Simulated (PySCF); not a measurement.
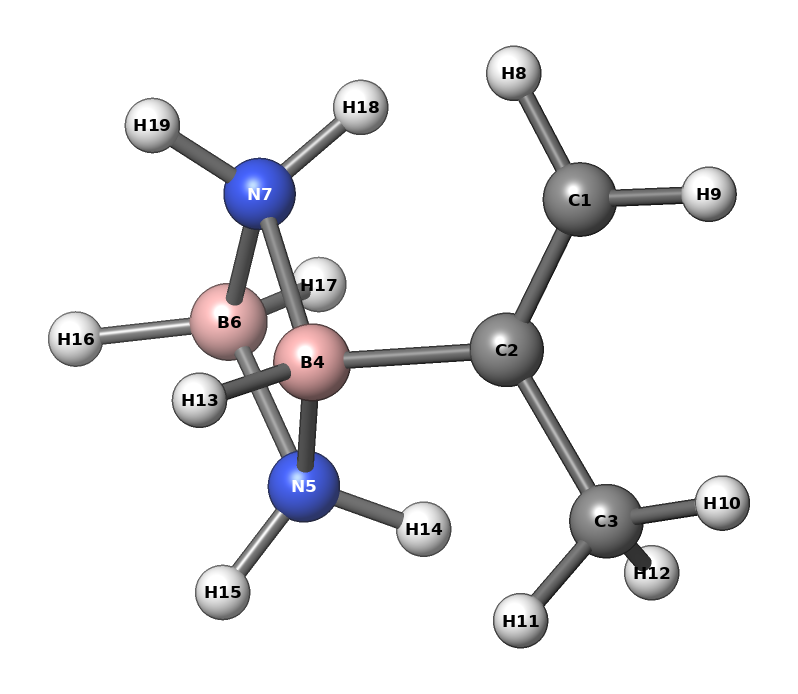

Numbered structure. Computed geometry: GFN2-xTB optimisation. No frequency run is at hand to confirm it as a minimum.

Which atoms are bonded, and how long are the bonds? Leave out bonds to hydrogen.

```tsv
bond	length (Å)	order
C1–C2	1.327	double
C2–C3	1.507	single
C2–B4	1.605	single
B4–N5	1.588	single
B4–N7	1.584	single
N5–B6	1.589	single
B6–N7	1.587	single
```

The TDDFT CAM-B3LYP/def2-SVPD run behind this (19 atoms in its input) took 61 s of wall time on one thread (processor not recorded).
